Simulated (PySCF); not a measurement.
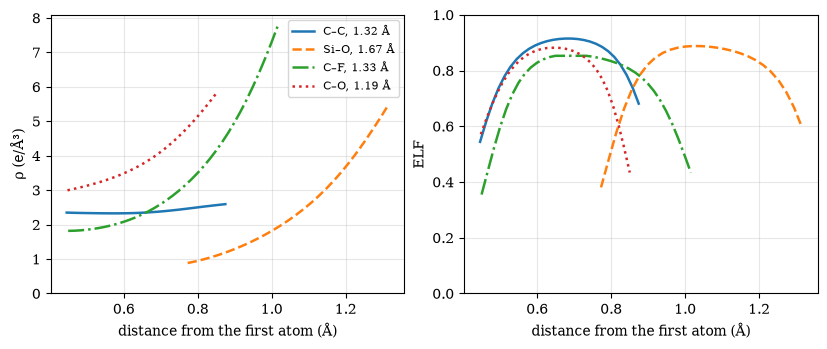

Figure 1: C4H6F2O2Si. Total electron density and electron localisation function along straight lines between neighbouring atoms. The curves leave out the atomic cores.

Geometry: GFN2-xTB.

These are results of PySCF, CAM-B3LYP/def2-SVPD, SCF density, gas phase, not measurements.

Input file:

```
{"job": {"kind": "uv", "xc": "CAM-B3LYP", "basis": "def2-SVPD", "nstates": 8, "ntriplets": 3}, "charge": 0, "multiplicity": 1}
C     -0.873526     0.550161     1.177519
C     -0.830112     0.392567    -0.313564
Si     0.577776    -0.540850    -1.160937
O      1.353367    -1.474733    -0.013982
C      2.162341    -1.036192     0.920237
O      2.450156     0.105901     1.110734
C     -1.771180     0.920129    -1.073486
F     -1.807511     0.832204    -2.404916
F     -2.829757     1.614707    -0.661442
H     -1.741664     1.124670     1.491031
H      0.029730     1.052696     1.519646
H     -0.908003    -0.429912     1.651746
H      1.518688     0.390330    -1.771452
H      0.109022    -1.620106    -2.016393
H      2.556259    -1.873583     1.523347
```

Run with:

```sh
OMP_NUM_THREADS=1 python probes_run.py task.json out
```

> What kind of bonding do the profiles show?

C–C (1.32 Å): the density is about 2.4 e/Å³ at the midpoint; the ELF peaks at about 0.90 between the atoms; a short, multiple covalent bond.
Si–O (1.67 Å): the density is about 1.1 e/Å³ at the midpoint; the ELF peaks at about 0.90 between the atoms (a polar covalent bond).
C–F (1.33 Å): ρ is about 2.4 e/Å³ halfway; the ELF peaks at about 0.85 between the atoms (a polar covalent bond).
C–O (1.19 Å): ρ at the midpoint is about 3.5 e/Å³; the ELF peaks at about 0.90 between the atoms (a short, multiple covalent bond).

The TDDFT CAM-B3LYP/def2-SVPD run behind this (15 atoms in its input) took 3.4 min (wall time) on one thread of Intel Xeon at 2.5 GHz, with a peak memory of 1.1 GiB. The host was shared with other jobs.
